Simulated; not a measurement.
# C2H6F2N2W: what the fields show

| atom | x (Å) | y (Å) | z (Å) |
| --- | --- | --- | --- |
| C | -0.2516 | 0.1825 | 2.3124 |
| N | -0.1075 | 0.9610 | 1.1356 |
| W | 0.0855 | 1.3809 | -0.5422 |
| F | -1.4469 | 2.3288 | -1.0771 |
| F | 1.7316 | 2.2695 | -0.7262 |
| N | 0.1622 | -0.0809 | -1.4839 |
| C | 0.1724 | -1.4611 | -1.8107 |
| H | -0.2425 | -0.8902 | 2.0924 |
| H | 0.5636 | 0.3968 | 3.0107 |
| H | -1.1951 | 0.4226 | 2.8126 |
| H | -0.6402 | -1.6917 | -2.5071 |
| H | 0.0517 | -2.0891 | -0.9216 |
| H | 1.1169 | -1.7290 | -2.2950 |

Geometry: PBE0-D4/def2-TZVP; core potentials replace the inner electrons of W.

Level of theory: RKS PBE0-D4/def2-TZVPP.

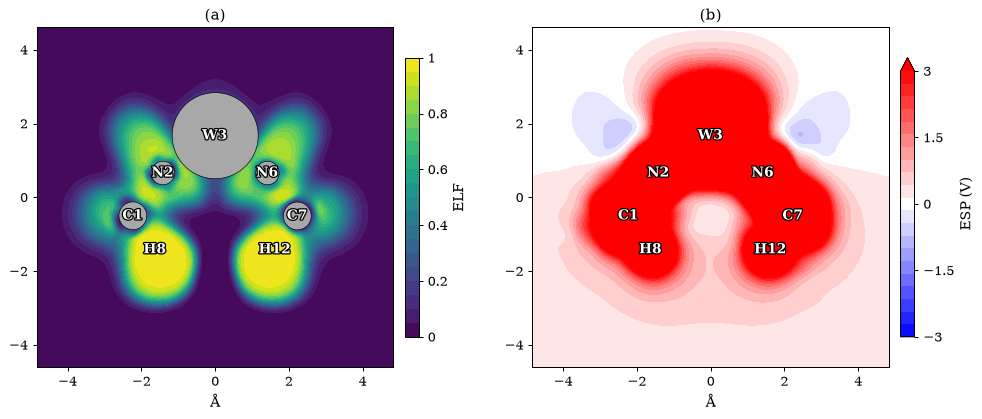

Figure 1. (a) electron localisation function; (b) molecular electrostatic potential on the plane of atoms N2, W3 and N6. Grey discs cover the atomic cores in the ELF map.

> Describe what can be read from this map.

The section cuts through C, N, W and H sites. C–N (1.42 Å): the ELF peaks at about 0.90 between the atoms (a shared electron pair). W–N (1.74 Å): the ELF peaks at about 0.80 in the valence shell of N, 0.6 Å from its nucleus, and is about 0.35 at the midpoint. C–H (1.10 Å): the ELF climbs to about 1 towards the hydrogen, as it does in any bond to H: an ordinary covalent bond to hydrogen. In this plane, outside the dense part of the molecule, the potential is most negative (−0.7 V) near N2 and N6.

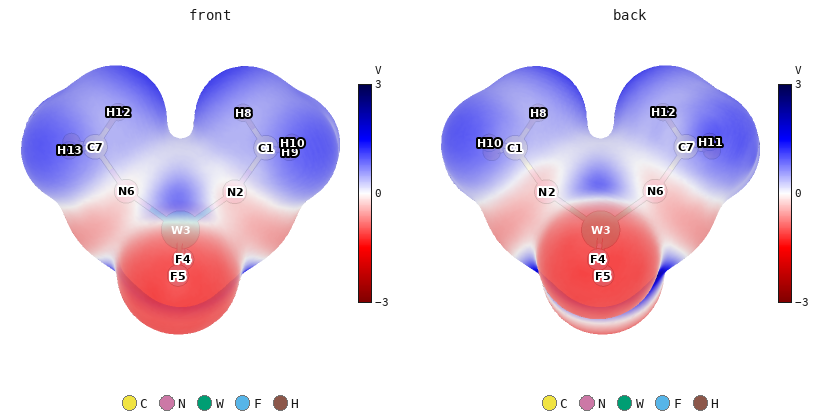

Figure 2. The molecular electrostatic potential painted on the density surface at 0.002 e/bohr³, seen from the front and from behind; red is negative and blue positive.

> Which sites attract a positive test charge, and which a negative one?

A positive charge is drawn to the negative regions and a negative charge to the positive ones. The most negative region (about −1.1 V) lies over F4 and F5, the most positive (about +2.4 V) over W3.

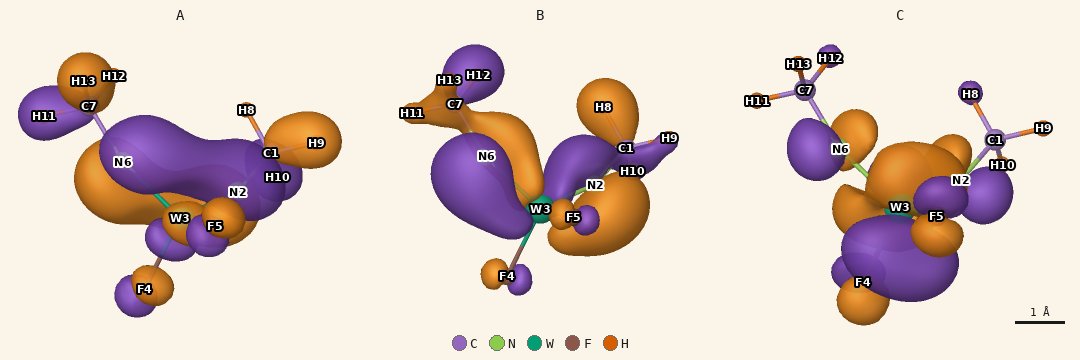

Figure 3. Three frontier orbitals at ±0.1 Å⁻³ᐟ² (orange and purple are the two phases), in no order.

> Order the three orbitals by energy and name them.

A is the HOMO−1 (−7.75 eV). It lies mainly on N2 (about 25 %), N6 (about 25 %) and W3 (about 20 %). B is the HOMO (−7.30 eV). By Hirshfeld shares it lies mainly on N2 (about 30 %), N6 (about 30 %) and W3 (about 15 %). C is the LUMO (−1.09 eV). By Hirshfeld shares it lies mainly on W3 (about 65 %), F4 (about 10 %), F5 (about 10 %), N2 (about 10 %) and N6 (about 10 %).

> What is the HOMO–LUMO gap?

6.21 eV between the orbital energies.

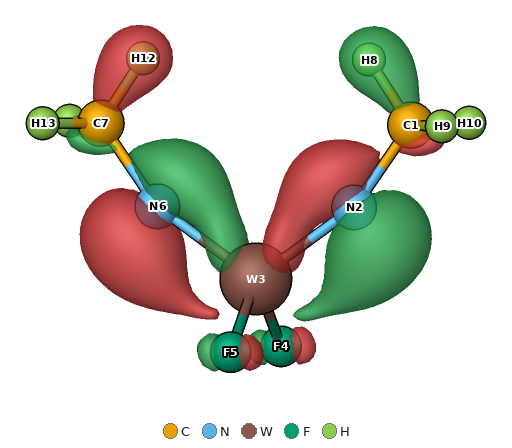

Figure 4. The HOMO at ±0.15 Å⁻³ᐟ² (green and red are the two phases), seen at a tilt.

> Where does this orbital lie, and at what energy?

Its weight (Hirshfeld) is mainly on N2 (about 30 %), N6 (about 30 %) and W3 (about 15 %). Its energy is −7.30 eV.

Time and hardware: the PBE0-D4/def2-TZVPP single point behind this (13 atoms in its input) took 6.5 s (wall time) on one NVIDIA H100 GPU, with 2 threads of AMD EPYC 7R13. Launch command: `dft run in.yaml --threads 2 --pin off --events-out ev --progress --plain --max-ram 32768MiB --backend cuda --devices 0, --max-vram 18GiB`. The host and GPU were shared, and the program was a development build.
